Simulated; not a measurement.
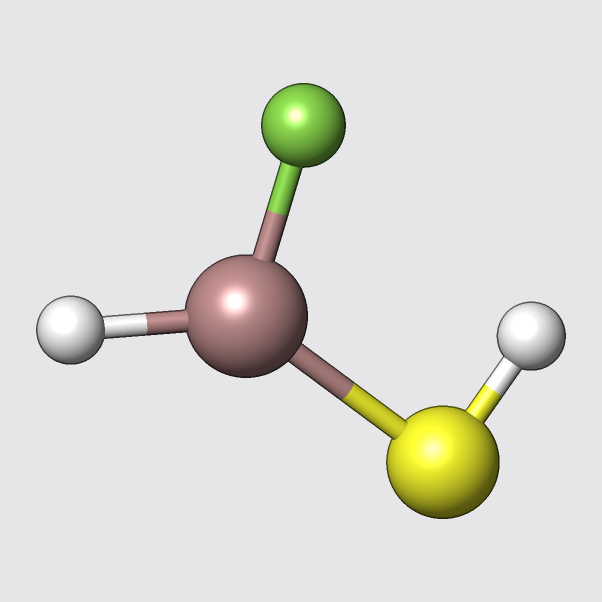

Figure made from data computed with an electronic-structure code.

Ball-and-stick drawing of a structure. Colours: fluorine green, gallium pink, sulfur yellow, hydrogen white.

Geometry: atoms displaced at random (about 0.015 Å) from a stationary point of GFN2-xTB.

Describe the molecule.

The molecule is FGaH₂S. As SMILES it reads `[F][GaH][SH]`. All atoms lie on one plane. Coordination: 1 Ga trigonal planar; 1 S bent.

Time and hardware: the CCSD(T)/def2-TZVPP run behind this (5 atoms in its input) took 39 s on 4 threads of Intel Xeon 6975P-C. The host was shared, and the program was a development build.
